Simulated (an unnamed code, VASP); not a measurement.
## Zr2CO2 in two plane-wave programs

One calculation is typed for both programs; each brings its own data sets and cutoff. How far apart do they land? The cell is taken from a series of runs on this material, whose earlier steps may have relaxed or scaled it; both programs get it as it stands.

Program: the unnamed code. Level of theory: plane waves, with VASP 6.6.1 beside it; G0W0 gap at PBE. Results are calculated unless marked as measured.

**1. The structure**

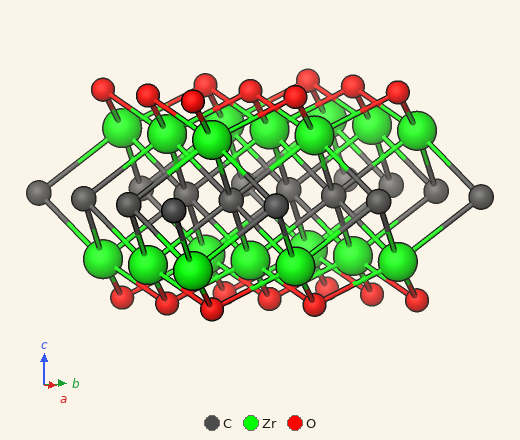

Start, viewed from the side, with the c axis up; carbon dark grey, zirconium green, oxygen red. 3×3×1 cells are drawn. Some periodic images of atoms are drawn too.

The cell holds 5 atoms: 1 C, 2 Zr and 2 O. Cell: a = 3.307 Å, b = 3.307 Å, c = 32.500 Å, α = 90.0°, β = 90.0°, γ = 120.0°. Vacuum lies along c.

**2. The unnamed code: G0W0 gap, PBE**

The unnamed code runs on its PAW soft_1 files.

Quasiparticle shifts depend on high empty states and on the cores, so they are the hardest test of two PAW sets.

File input.yaml:

```yaml
crystal:
  lattice:
    - [3.3074549775, 0.0, 0.0]
    - [-1.6537274887, 2.8643400324, 0.0]
    - [0.0, 0.0, 32.5]
  atoms:
    - { symbol: C, position: [0.0, 0.0, 0.5] }
    - { symbol: Zr, position: [0.3333333333, 0.6666666667, 0.5429937156] }
    - { symbol: Zr, position: [0.6666666667, 0.3333333333, 0.4570062844] }
    - { symbol: O, position: [0.6666666667, 0.3333333333, 0.571238999] }
    - { symbol: O, position: [0.3333333333, 0.6666666667, 0.428761001] }
  periodic: [true, true, false]
kpoints:
  mp_grid: { grid: [6, 6, 1] }
hamiltonian:
  xc: pbe
  pseudopotentials: { kind: paw, paw: { folder: soft_1 } }
scf:
  occupations: { method: fixed }
gw:
  n_empty_bands: 324
  ecut_chi: 60.0
  qp_bands: [v2, c2]
  qp_kpoints: band_edges
  screening: { model: contour_deformation }
```

On the command line:

```bash
$ dft run input.yaml --threads 8 --pin off --max-ram 17510MiB --backend cpu --events-out ev --progress --plain --runs-dir out
```

Numbers of over 12 decimals in the logs are rounded to 6 here.

The program printed:

```text
Engine: dft, aarch64-unknown-linux-gnu
Pseudopotentials: kind: paw
Pseudopotential: C, paw, valence charge 4, recommended cutoff 420 eV (normal), soft_1/C.paw
Pseudopotential: Zr, paw, valence charge 12, recommended cutoff 420 eV (normal), soft_1/Zr.paw
Pseudopotential: O, paw, valence charge 6, recommended cutoff 420 eV (normal), soft_1/O.paw
Functional definition: PBE
  parameter kappa = 0.804
  parameter beta = 0.066725
  exchange = pbe_x(kappa = kappa, mu = beta*pi^2/3)
  correlation = pbe_c(beta = beta)
Crystal: 5 atoms, lattice volume = 307.894 Å³
Basis set: ecut = 420 eV, 6121 PW (Γ)
Bands: 25, of which v1, the nominal top of the filled ones, is band 20 counted from 1 (19 counted from 0)
Symmetry: 12 space group operations
Space group: P-3m1 (ITA 164), of the structure as read, at distance tolerance 6.8e-5 Å
k-points: 7 of 36
Non-local potential: C, projectors of the file, l = 0: 2, l = 1: 2, l = 2: 1
Non-local potential: Zr, projectors of the file, l = 0: 3, l = 1: 2, l = 2: 2, l = 3: 1
Non-local potential: O, projectors of the file, l = 0: 2, l = 1: 2, l = 2: 1
PAW form: soft (Blöchl's): semilocal exchange-correlation on the pseudo side does not see the compensation charge
PAW one-centre angular grid: C, 110 points (default); XC on 64 Gauss nodes
PAW one-centre angular grid: Zr, 590 points (default); XC on 64 Gauss nodes
PAW one-centre angular grid: O, 110 points (default); XC on 64 Gauss nodes
Initial density: superposition of atomic densities (neutral atoms: chi_scale 0, normalization atom)
Initial wavefunctions: pseudopotential atomic-orbital guess
Functional: x = pbe(κ = 0.804, μ = 0.219515), c = pbe(β = 0.066725)
SCF iter   1: F=—  HF=-9766.286717 eV  |F-HF|=—  |Δ(HF+E_count)|=         —  Δρ=7.96e-2  dr2=2.53e1  ethr=3.10e-3  ⟨swp⟩=7.3  Hψ=1070  notcnv=0  defer=19
preconditioner: auto → Resta (q_TF=auto, 1.942 Å⁻¹)  ε∞=1.5  [insulator: Δε(μ)=3.112 eV  Ē_g=17.364 eV  n_scr=20 (ndim 8)  ℏωp=12.7 eV  f_vac=0.744  ε∞_Penn≈1.5  vacuum switching on, ρ_ref=2.2e-2 e/Å³]
SCF iter   2: F=—  HF=-9761.484213 eV  |F-HF|=—  |Δ(HF+E_count)|=    4.80e0  Δρ=5.65e-2  dr2=8.33e0  ethr=3.10e-3  ⟨swp⟩=5.3  Hψ=621  notcnv=0  defer=17
SCF iter   3: F=—  HF=-9759.759643 eV  |F-HF|=—  |Δ(HF+E_count)|=    1.72e0  Δρ=1.25e-2  dr2=4.74e-1  ethr=3.10e-3  ⟨swp⟩=4.1  Hψ=524  notcnv=0  defer=18
SCF iter   4: F=—  HF=-9759.760020 eV  |F-HF|=—  |Δ(HF+E_count)|=   3.77e-4  Δρ=1.05e-2  dr2=4.43e-1  ethr=1.18e-3  ⟨swp⟩=2.9  Hψ=318  notcnv=0  defer=20
SCF iter   5: F=—  HF=-9759.696426 eV  |F-HF|=—  |Δ(HF+E_count)|=   6.36e-2  Δρ=2.26e-3  dr2=1.70e-2  ethr=1.11e-3  ⟨swp⟩=3.0  Hψ=322  notcnv=0  defer=19
SCF iter   6: F=—  HF=-9759.694083 eV  |F-HF|=—  |Δ(HF+E_count)|=   2.34e-3  Δρ=6.27e-4  dr2=8.59e-4  ethr=4.24e-5  ⟨swp⟩=3.4  Hψ=381  notcnv=0  defer=20
SCF iter   7: F=—  HF=-9759.694489 eV  |F-HF|=—  |Δ(HF+E_count)|=   4.06e-4  Δρ=3.56e-4  dr2=3.49e-4  ethr=2.15e-6  ⟨swp⟩=3.6  Hψ=386  notcnv=0  defer=20
SCF iter   8: F=—  HF=-9759.694417 eV  |F-HF|=—  |Δ(HF+E_count)|=   7.19e-5  Δρ=1.40e-4  dr2=4.76e-5  ethr=8.74e-7  ⟨swp⟩=2.9  Hψ=302  notcnv=0  defer=20
SCF iter   9: F=—  HF=-9759.694408 eV  |F-HF|=—  |Δ(HF+E_count)|=   8.69e-6  Δρ=3.47e-5  dr2=3.14e-6  ethr=1.19e-7  ⟨swp⟩=3.3  Hψ=371  notcnv=0  defer=20
SCF iter  10: F=-9759.694408 eV  HF=-9759.694408 eV  |F-HF|=2.46e-8  |Δ(HF+E_count)|=   6.27e-7  Δρ=3.42e-6  dr2=3.32e-8  ethr=2.50e-10  ⟨swp⟩=16.9  Hψ=1308  notcnv=0
SCF 1 converged in 10 iterations: F = -9759.694408 eV  dr2 = 3.32e-8
  greatest PAW one-centre occupation: 0.997 electrons in one spin orbital (limit 2), on the Zr atom at site 2 (counted from 0), in its partial waves of l = 0
NSCF: frozen V_eff on 7 k-points
G₀W₀ screening: q 1/7
[... further progress lines ...]
SCF converged after 10 iterations
Free energy (F): -9759.694408 eV
Harris-Foulkes:  -9759.694408 eV  (|F-HF|=2.46e-8)
Internal energy: -9759.694408 eV  (E = F + TS)
E sigma→0 (E₀):  -9759.694408 eV
Fermi energy:    -5.315496 eV
--- Per-component energies (eV) ---
  E_band       = -882.674327
  E_kinetic    = 1055.708424
  E_local      = -95582.491963  (includes V_loc(G=0)·N_el)
  E_nonlocal   = 272.439910
  E_hartree    = 47130.930013
  E_xc         = -502.264855
  E_vxc        = -609.637852  (∫ρ·V_xc dr)
  E_paw        = -6351.164904  (= ΣΔE_a)
  E_vpaw       = -280.562903  (= ΣTr[D̂ρ^β])
  E_aug_tail   = 0.001501  (compensation charges beyond the density's cutoff)
  E_ewald      = 44217.147468
  E_smearing   = -0.000000  (= −TS)
  E_closure    = 0.000000  (closes the sum)
  Σ components = -9759.694408   (vs F -9759.694408, Δ=0.00e0)
--- Band table (eV; the first three rows and the last of 7) ---
  k-point 0: bands = [... 16 lower, -9.4605, -6.4945, -5.3155, -5.3155, -3.4909, -3.4909, -3.0566, -2.0851, ... 1 higher]
  k-point 1: bands = [... 16 lower, -9.1278, -6.8391, -6.2105, -6.0054, -3.7985, -2.6416, -2.5298, -1.8074, ... 1 higher]
  k-point 2: bands = [... 16 lower, -9.0696, -7.7819, -6.6399, -6.4092, -4.1826, -2.0519, -1.8252, -1.3412, ... 1 higher]
  k-point 6: bands = [... 16 lower, -8.9674, -7.5813, -7.5476, -7.5476, -3.1958, -2.2865, -2.2865, -1.4733, ... 1 higher]
--- G₀W₀: contour deformation, 7 samples at zero and on the imaginary axis and 2 off it, 36 q-points, 324 empty bands' worth ---
  eigenvalues of the whole cell's RPA ε∞ on this k-mesh (on a slab, of 1 + 4πα/V) = 1.1672, 3.7643, 3.7643; static W/v taken at q = 0 is 0.471598
  gw.qp_kpoints: band_edges: 5 of 7 stored k-points solved, in 1 pass; an edge of the gap read off the rows below is read off those points alone
    valence top: of the k-points left out ik 4 came nearest to being solved in a further pass, in band 20 (counted from 1, as in the quasiparticle table): it holds the edge there only if its correction is more favourable than any solved in that band by at least 1.116 eV; those differ by 0.192 eV
    conduction bottom: of the k-points left out ik 4 came nearest to being solved in a further pass, in band 21 (counted from 1, as in the quasiparticle table): it holds the edge there only if its correction is more favourable than any solved in that band by at least 0.686 eV; those differ by 0.169 eV
    ik  band        ε_KS         Σx   Σc(E_QP)       V_xc       Z   E_QP_lin       E_QP  E_QP is
     0    19     -5.3155   -18.6401     1.8840   -16.8066  0.7254    -5.2650    -5.2649  root
     0    20     -5.3155   -18.6401     1.8840   -16.8066  0.7254    -5.2650    -5.2649  root
     0    21     -3.4909   -11.0161    -4.7181   -16.6737  0.7350    -2.5088    -2.5514  root
     0    22     -3.4909   -11.0161    -4.7181   -16.6737  0.7350    -2.5088    -2.5514  root
     1    19     -6.2105   -19.9731     2.8074   -17.0616  0.7157    -6.3149    -6.3146  root
     1    20     -6.0054   -17.8148     1.6593   -16.1535  0.7230    -6.0074    -6.0074  root
     1    21     -3.7985   -11.2104    -4.2358   -16.3171  0.7361    -2.8945    -2.9277  root
     1    22     -2.6416   -11.4798    -4.8938   -17.3509  0.7190    -1.6135    -1.6645  root
     2    19     -6.6399   -19.4379     2.6628   -16.6657  0.7129    -6.7497    -6.7493  root
     2    20     -6.4092   -18.1160     1.9997   -16.0573  0.7181    -6.4684    -6.4682  root
     2    21     -4.1826   -12.1270    -3.6056   -16.5652  0.7350    -3.3212    -3.3500  root
     2    22     -2.0519   -10.8725    -5.2470   -17.0948  0.7105    -1.0258    -1.0765  root
     3    19     -6.6472   -19.7839     2.8309   -16.8307  0.7118    -6.7699    -6.7694  root
     3    20     -6.3414   -18.7042     2.2327   -16.4015  0.7177    -6.4116    -6.4115  root
     3    21     -4.3542   -12.4083    -3.3984   -16.6187  0.7351    -3.5159    -3.5422  root
     3    22     -2.1615   -10.9112    -5.2502   -17.1350  0.7112    -1.1336    -1.1880  root
     6    19     -7.5476   -20.6377     3.3006   -17.1957  0.6939    -7.6898    -7.6890  root
     6    20     -7.5476   -20.6377     3.3006   -17.1957  0.6939    -7.6898    -7.6890  root
     6    21     -3.1958   -11.3588    -4.7296   -17.0692  0.7286    -2.1660    -2.2149  root
     6    22     -2.2865   -10.3155    -5.2391   -16.4950  0.7183    -1.2977    -1.3461  root
```

Run time: 49 s. Hardware: 8 threads of Arm Neoverse V1, shared host; peak memory 2.9 GiB.

In the SCF lines HF is the Harris–Foulkes energy and dr2 the Hartree energy of the density residual, in eV; the loop may stop once dr2 is under the threshold and the program's other checks hold. Hψ counts applications of the Hamiltonian.

(Continued in part 2 of 2.)

[Lines on the potential files, build, host, timing and source positions are cut from VASP's logs without a mark.]

[Logs are printed without paths, hosts, clocks, repeated set-up lines and the standing remarks that a program may print on its own settings, such as how far it seeks lower states.]

[Hosts, paths, dates, database ids (printed as entryN), source tags and the programs' standing remarks are cut or masked in the printed files.]
